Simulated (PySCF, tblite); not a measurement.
# C3H8BClSi: geometry, infrared bands and NMR shifts

Aim: predict the infrared bands and NMR shifts of C3H8BClSi (`B[SiH2][C@@H](Cl)C=C`).

Computed with tblite 0.8.0 and PySCF 2.14.0, with density-fitted response routines of our own, on a single molecule in the gas phase. Atoms are numbered from 0 throughout.

### Step 1. The molecule as given

14 atoms, charge 0, multiplicity 1; geometry from: force field or distance geometry start.

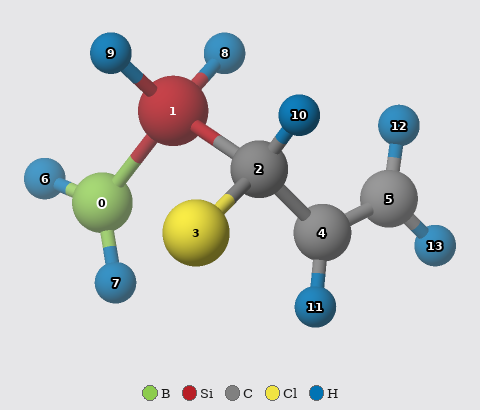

The starting geometry (boron green, silicon red, carbon grey, chlorine yellow, hydrogen blue), atoms numbered.

### Step 2. Geometry optimisation with GFN2-xTB

Job settings and geometry (Å):

```
{"job": {"kind": "relax", "xc": "GFN2-xTB", "basis": "xTB"}, "charge": 0, "multiplicity": 1}
B     -2.233000    -0.695100    -0.244300
Si    -0.675000    -0.061900    -1.207600
C      0.572000     0.703000    -0.008400
Cl    -0.177600     2.154300     0.724700
C      0.971700    -0.275100     1.060900
C      1.775900    -1.304200     0.781200
H     -3.123200    -1.205600    -0.838100
H     -2.306100    -0.553600     0.932100
H     -0.034300    -1.207000    -1.882400
H     -1.078800     0.932000    -2.192800
H      1.453100     1.035000    -0.585000
H      0.627700    -0.134400     2.076700
H      2.151700    -1.469100    -0.211000
H      2.075300    -1.988400     1.571800
```

Launch:

```sh
> OMP_NUM_THREADS=1 python probes_run.py task.json out
```

One launch serves the whole session: the jobs run in the order shown.

Log:

```text
step      E/eV     max force
  0    -488.21487    1.130
  1    -488.26340    0.702
  2    -488.29159    0.385
  3    -488.30505    0.364
  4    -488.32107    0.345
  5    -488.33470    0.291
  6    -488.34468    0.295
  7    -488.35142    0.232
  8    -488.35619    0.194
  9    -488.35942    0.162
 10    -488.36126    0.103
 11    -488.36229    0.110
 12    -488.36309    0.093
 13    -488.36377    0.070
 14    -488.36428    0.053
 15    -488.36467    0.058
 16    -488.36507    0.064
 17    -488.36552    0.067
 18    -488.36593    0.057
 19    -488.36624    0.043
 20    -488.36651    0.041
 21    -488.36684    0.061
 22    -488.36729    0.080
 23    -488.36786    0.072
 24    -488.36847    0.075
 25    -488.36911    0.068
 26    -488.36990    0.099
 27    -488.37098    0.120
 28    -488.37233    0.101
 29    -488.37376    0.116
 30    -488.37526    0.118
 31    -488.37694    0.113
 32    -488.37874    0.121
 33    -488.38048    0.099
 34    -488.38209    0.103
 35    -488.38385    0.128
 36    -488.38602    0.148
 37    -488.38819    0.115
 38    -488.38872    0.162
 39    -488.38878    0.230
 40    -488.39067    0.093
 41    -488.39123    0.077
 42    -488.39260    0.079
 43    -488.39314    0.077
 44    -488.39362    0.058
 45    -488.39409    0.051
 46    -488.39465    0.049
 47    -488.39514    0.056
 48    -488.39554    0.061
 49    -488.39586    0.045
 50    -488.39615    0.042
 51    -488.39647    0.054
 52    -488.39686    0.044
 53    -488.39715    0.049
 54    -488.39738    0.051
 55    -488.39766    0.048
 56    -488.39808    0.049
 57    -488.39854    0.066
 58    -488.39890    0.061
 59    -488.39915    0.047
 60    -488.39942    0.048
 61    -488.39987    0.055
 62    -488.40061    0.073
 63    -488.40133    0.070
 64    -488.40191    0.050
 65    -488.40240    0.057
 66    -488.40288    0.073
 67    -488.40328    0.038
 68    -488.40372    0.043
 69    -488.40405    0.028
 70    -488.40418    0.026
 71    -488.40431    0.027
 72    -488.40445    0.034
 73    -488.40460    0.038
 74    -488.40479    0.043
 75    -488.40499    0.036
 76    -488.40515    0.037
 77    -488.40526    0.036
 78    -488.40538    0.032
 79    -488.40553    0.035
 80    -488.40570    0.041
 81    -488.40588    0.039
 82    -488.40610    0.048
 83    -488.40637    0.059
 84    -488.40673    0.090
 85    -488.40704    0.077
 86    -488.40738    0.086
 87    -488.40761    0.044
 88    -488.40790    0.040
 89    -488.40810    0.083
 90    -488.40854    0.112
 91    -488.40901    0.101
 92    -488.40948    0.071
 93    -488.40979    0.062
 94    -488.41008    0.046
 95    -488.41034    0.042
 96    -488.41081    0.052
 97    -488.41120    0.062
 98    -488.41170    0.059
 99    -488.41195    0.039
100    -488.41205    0.020
101    -488.41208    0.020
102    -488.41212    0.017
103    -488.41216    0.016
104    -488.41228    0.026
105    -488.41245    0.037
106    -488.41269    0.037
107    -488.41290    0.047
108    -488.41304    0.046
109    -488.41314    0.037
110    -488.41324    0.022
111    -488.41334    0.016
112    -488.41340    0.019
113    -488.41344    0.020
114    -488.41347    0.018
115    -488.41352    0.015
116    -488.41361    0.022
117    -488.41375    0.028
118    -488.41395    0.033
119    -488.41416    0.025
120    -488.41430    0.018
121    -488.41435    0.027
122    -488.41441    0.016
123    -488.41444    0.014
124    -488.41450    0.016
125    -488.41455    0.018
126    -488.41463    0.022
127    -488.41469    0.022
128    -488.41476    0.020
129    -488.41484    0.023
130    -488.41498    0.031
131    -488.41516    0.036
132    -488.41537    0.045
133    -488.41557    0.042
134    -488.41576    0.064
135    -488.41606    0.041
136    -488.41662    0.057
137    -488.41701    0.057
138    -488.41733    0.049
139    -488.41761    0.044
140    -488.41796    0.056
141    -488.41759    0.149
142    -488.41836    0.034
143    -488.41853    0.033
144    -488.41879    0.024
145    -488.41885    0.021
146    -488.41898    0.029
147    -488.41906    0.029
148    -488.41919    0.026
149    -488.41928    0.023
150    -488.41933    0.011
151    -488.41934    0.015
152    -488.41935    0.011
153    -488.41936    0.009
```

Along the way: (not every step is listed)

```
step  energy from step 0 (eV)  largest force (eV/Å)
   0                   0.0000                1.1302
   1                  -0.0485                0.7019
   2                  -0.0767                0.3851
   3                  -0.0902                0.3637
   4                  -0.1062                0.3446
   5                  -0.1198                0.2914
   6                  -0.1298                0.2947
   7                  -0.1365                0.2320
   8                  -0.1413                0.1945
  22                  -0.1524                0.0796
  36                  -0.1711                0.1481
  50                  -0.1813                0.0416
  64                  -0.1870                0.0496
  78                  -0.1905                0.0320
  92                  -0.1946                0.0706
 106                  -0.1978                0.0369
 120                  -0.1994                0.0179
 134                  -0.2009                0.0638
 148                  -0.2043                0.0264
 149                  -0.2044                0.0229
 150                  -0.2045                0.0108
 151                  -0.2045                0.0153
 152                  -0.2045                0.0106
 153                  -0.2045                0.0088
```

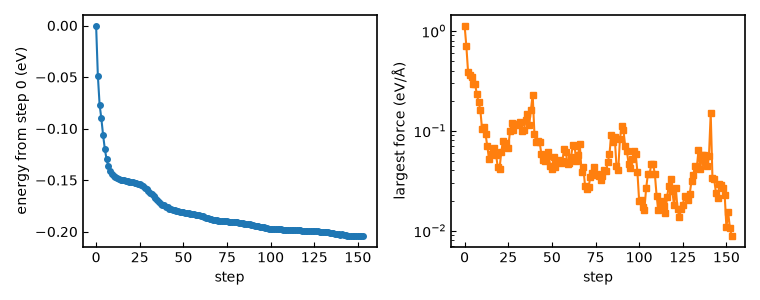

Energy and largest force along the relaxation.

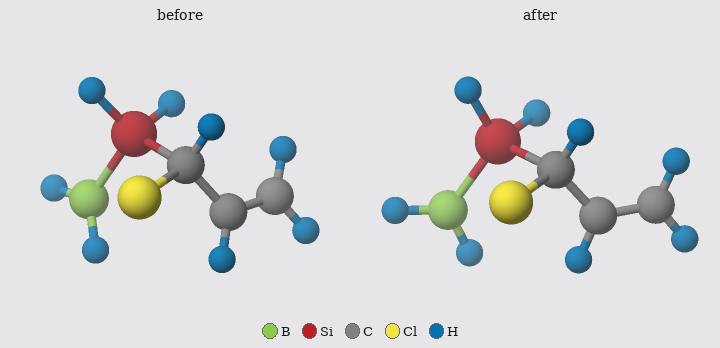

The geometry before (left) and after (right).

Close pairs (by a distance rule), those that changed most:

```
  bond  before (Å)  after (Å)  change (Å)
Si1–C2       1.892      1.944      +0.053
 C2–C4       1.503      1.476      -0.027
B0–Si1       1.938      1.957      +0.019
 B0–H7       1.187      1.170      -0.017
 B0–H6       1.186      1.169      -0.016
Si1–H9       1.457      1.473      +0.016
C2–H10       1.104      1.089      -0.015
C2–Cl3       1.790      1.804      +0.014
```

The next job starts from the end point, and lists it.

### Step 3. Vibrational analysis with GFN2-xTB

Job settings and geometry (Å):

```
{"job": {"kind": "ir", "xc": "GFN2-xTB", "basis": "xTB"}, "charge": 0, "multiplicity": 1}
B     -2.437278    -0.545192    -0.198399
Si    -0.837383    -0.184303    -1.265968
C      0.546862     0.523648    -0.098574
Cl    -0.162729     2.000131     0.658124
C      0.953241    -0.432512     0.950010
C      2.098143    -1.094695     0.943970
H     -3.457761    -0.018330    -0.417141
H     -2.415493    -1.304148     0.691784
H     -0.185390    -1.350439    -1.895457
H     -0.916051     0.827543    -2.333532
H      1.410346     0.866322    -0.667569
H      0.228778    -0.596877     1.736487
H      2.833958    -0.942776     0.171545
H      2.340080    -1.818540     1.702555
```

Log:

```text
mode    cm-1     km/mol
  1      38.6      0.83
  2      70.2      0.19
  3      79.9      0.32
  4     117.2      0.52
  5     165.8      0.87
  6     241.0      2.77
  7     282.3      2.20
  8     386.9      1.41
  9     407.8     39.30
 10     567.9      2.82
 11     586.3     65.02
 12     632.2     84.12
 13     672.0     10.65
 14     696.2     24.22
 15     726.0    119.96
 16     756.9     42.24
 17     768.0     25.63
 18     816.7    212.25
 19     881.7     15.25
 20     953.3      3.25
 21    1016.5     15.19
 22    1098.8     36.51
 23    1145.0      6.60
 24    1184.8     19.80
 25    1209.7     11.30
 26    1292.2      2.30
 27    1409.8      3.01
 28    1692.2     13.31
 29    2157.2    390.89
 30    2197.4    223.85
 31    2646.2     36.38
 32    2679.6     82.04
 33    2964.9     10.61
 34    3062.8     18.02
 35    3102.2     16.80
 36    3131.5     36.48
```

Which atoms move in the most intense modes:

```
cm⁻¹  km/mol                                atoms
 586    65.0  C4 18 %, H13 16 %, C2 14 %, H8 12 %
 632    84.1            H9 43 %, C2 12 %, H7 11 %
 726   120.0  C2 23 %, Si1 16 %, B0 14 %, H6 14 %
 757    42.2   H6 18 %, H7 18 %, C2 17 %, H8 16 %
 817   212.2                     H8 49 %, H9 45 %
2157   390.9                              H8 90 %
2197   223.8                              H9 91 %
2680    82.0            H6 59 %, H7 30 %, B0 11 %
```

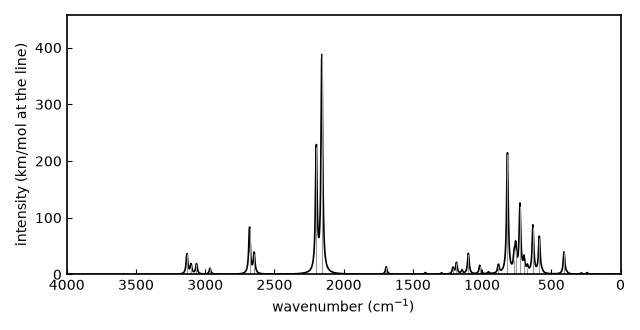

The infrared spectrum from these modes, unscaled. Lines are broadened to a width of 14 cm⁻¹ (Lorentzian).

### Step 4. Nuclear shieldings: PBE0/pcSseg-1

The job, as its differences from that of step 3:

```diff
@@ -1,2 +1,2 @@
-{"job": {"kind": "ir", "xc": "GFN2-xTB", "basis": "xTB"}, "charge": 0, "multiplicity": 1}
+{"job": {"kind": "nmr", "xc": "PBE0", "basis": "pcSseg-1"}, "charge": 0, "multiplicity": 1}
 B     -2.437278    -0.545192    -0.198399
```

Level: GIAO PBE0/pcSseg-1 NMR shielding, non-relativistic, gas phase.

Log:

```text
coarse grid: 12552 points
cycle   1  E = -893.0321567710  dE =  3.731e-01  |g| = 3.034e-01  |ddm| = 3.306e+00
cycle   2  E = -893.0348814523  dE = -2.725e-03  |g| = 3.042e-01  |ddm| = 6.031e-01
cycle   3  E = -893.0573736217  dE = -2.249e-02  |g| = 6.369e-02  |ddm| = 3.173e-01
cycle   4  E = -893.0581866683  dE = -8.130e-04  |g| = 3.364e-02  |ddm| = 8.431e-02
cycle   5  E = -893.0584734205  dE = -2.868e-04  |g| = 5.612e-03  |ddm| = 3.182e-02
cycle   6  E = -893.0584810619  dE = -7.641e-06  |g| = 1.615e-03  |ddm| = 7.719e-03
final grid: 111480 points
cycle   7  E = -893.0921625435  dE = -3.310e-05  |g| = 6.264e-03  |ddm| = 2.391e-02
cycle   8  E = -893.0921586524  dE =  3.891e-06  |g| = 7.210e-03  |ddm| = 1.223e-02
cycle   9  E = -893.0921721282  dE = -1.348e-05  |g| = 1.583e-03  |ddm| = 7.630e-03
cycle  10  E = -893.0921727215  dE = -5.933e-07  |g| = 3.443e-04  |ddm| = 1.583e-03
cycle  11  E = -893.0921727513  dE = -2.978e-08  |g| = 6.447e-05  |ddm| = 3.431e-04
cycle  12  E = -893.0921727523  dE = -1.032e-09  |g| = 2.474e-05  |ddm| = 1.084e-04
cycle  13  E = -893.0921727525  dE = -1.635e-10  |g| = 6.284e-06  |ddm| = 3.072e-05
converged SCF energy = -893.0921727525

GIAO shielding tensors (ppm)
atom      isotropic    diamagn.    paramagn.     s11        s22        s33       span
  0 B      -17.719     197.383    -215.103   -141.211    -67.118    155.171    296.382
  1 Si     413.874     880.186    -466.312    392.244    401.010    448.368     56.124
  2 C      130.090     250.512    -120.422    106.061    135.256    148.955     42.894
  3 Cl     783.831    1147.831    -364.000    611.929    692.245   1047.320    435.391
  4 C       36.886     256.657    -219.771    -81.285     48.586    143.356    224.641
  5 C       67.613     253.037    -185.424    -41.367     82.802    161.404    202.771
  6 H       20.884      29.206      -8.323      7.843     26.110     28.698     20.856
  7 H       20.756      29.875      -9.119      6.581     26.265     29.421     22.840
  8 H       27.475      29.237      -1.762     23.833     26.299     32.293      8.460
  9 H       27.123      29.330      -2.207     24.312     25.270     31.789      7.477
 10 H       27.526      32.034      -4.507     23.875     26.708     31.996      8.121
 11 H       25.174      31.853      -6.680     22.586     24.554     28.382      5.796
 12 H       26.197      30.979      -4.783     22.830     25.389     30.370      7.539
 13 H       26.290      29.032      -2.742     23.427     25.300     30.143      6.717
```

Wall time 23 s (1 thread of Arm Neoverse V1, shared host); peak memory 0.73 GiB.

The references, computed at this level on geometries of the same kind, shield at (ppm): 1H TMS 31.72, 13C TMS 186.9, 29Si TMS 349.2, 11B BF3·OEt2 100.1, 35Cl HCl 950. Their shielding less the atom's gives the shift. The references are single molecules in the gas phase. Atoms listed in one row are averaged.

```
 atoms                                        environment  σ (ppm)  δ (ppm)  δ scaled to CDCl3
    C4                                          alkene CH     36.9    150.0              144.5
    C5                               terminal =CH2 carbon     67.6    119.3              114.5
    C2                 allylic sp3 CH bonded to Cl and Si    130.1     56.8               53.6
H6, H7                   hydrogen on a boron bonded to Si    20.82    10.90                  –
   H11                           hydrogen on an alkene CH    25.17     6.54               6.27
   H12                 hydrogen on a terminal =CH2 carbon    26.20     5.52               5.31
   H13                 hydrogen on a terminal =CH2 carbon    26.29     5.43               5.22
    H9               hydrogen on a silicon bonded to C, B    27.12     4.59                  –
    H8               hydrogen on a silicon bonded to C, B    27.48     4.24                  –
   H10  hydrogen on an allylic sp3 CH bonded to Cl and Si    27.53     4.19               4.06
    B0                            boron bonded to Si, 2 H    -17.7    117.8                  –
   Si1                        silicon bonded to C, B, 2 H    413.9    -64.7                  –
   Cl3                               chlorine bonded to C      784      166                  –
```

The scaled column applies a straight-line fit of computed shieldings to shifts measured in CDCl3, with any fitted terms for Cl, Br or S neighbours (root-mean-square error 0.16 ppm for H, 1.9 ppm for C).

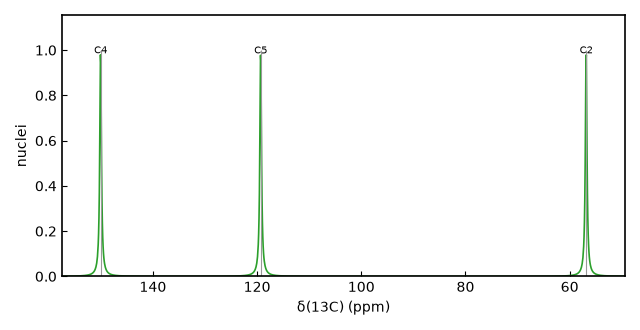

13C lines at the computed shifts, without couplings. Lines are broadened to a width of 0.37 ppm (Lorentzian).

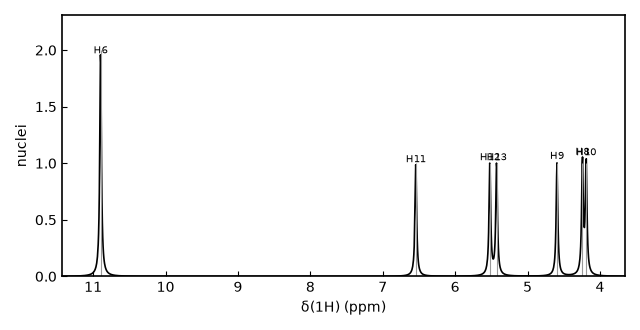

1H lines at the computed shifts, without couplings. Lines are broadened to a width of 0.03 ppm (Lorentzian).

Charges from the same density, by scheme (e):

```
atoms  Mulliken    IAO  Hirshfeld  ESP fit
   B0     -0.16  -0.19       0.09     0.32
  Si1      0.51   0.60       0.25     0.22
   C2     -0.48  -0.33      -0.07    -0.40
  Cl3     -0.12  -0.12      -0.06    -0.11
   C4     -0.16  -0.13      -0.05    -0.04
   C5     -0.14  -0.32      -0.10    -0.43
```

IAO charges:

B0 -0.19; Si1 0.60; C2 -0.33; Cl3 -0.12; C4 -0.13; C5 -0.32; H6 0.04; H7 0.04; H8 -0.11; H9 -0.11; H10 0.17; H11 0.15; H12 0.15; H13 0.16

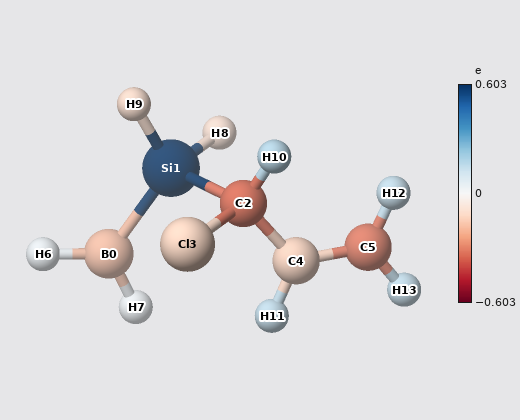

IAO charges, as colours on the atoms.

Mayer bond orders: B0–Si1 0.96, Si1–C2 0.80, C2–Cl3 0.96, C2–C4 0.98, C4–C5 1.97.

### Step 5. Outcome

| quantity | value |
| --- | --- |
| strongest single infrared mode (GFN2-xTB) | 2157 cm⁻¹, 391 km/mol |
| zero-point energy (GFN2-xTB) | 59.8 kcal/mol |
| 13C shifts against TMS (PBE0/pcSseg-1) | 150.0, 119.3, 56.8 ppm |
| 1H shifts against TMS (PBE0/pcSseg-1, means over atoms taken as alike) | 10.90, 6.54, 5.52, 5.43, 4.59, 4.24, 4.19 ppm |
| 11B shifts against BF3·OEt2 (PBE0/pcSseg-1) | 117.8 ppm |
| 29Si shifts against TMS (PBE0/pcSseg-1) | -64.7 ppm |
| 35Cl shifts against HCl (PBE0/pcSseg-1) | 166 ppm |

**Reading.** The optimisation took 153 steps and gained 0.204 eV; among the close pairs (by a distance rule), Si1–C2 changed most, from 1.892 to 1.944 Å. No mode is imaginary among the 36: a minimum at this level. The strongest single mode, at 2157 cm⁻¹, moves mainly H8. Unscaled tight-binding wavenumbers are off by several per cent, some by more. Its intensities can rank the bands wrongly. C4 (alkene CH) lies farthest downfield among carbon, at 150.0 ppm; an sp2 carbon of a C=C bond. At PBE0/pcSseg-1: Shielding is most anisotropic at Cl3 (span 435 ppm, paramagnetic term -364 ppm).
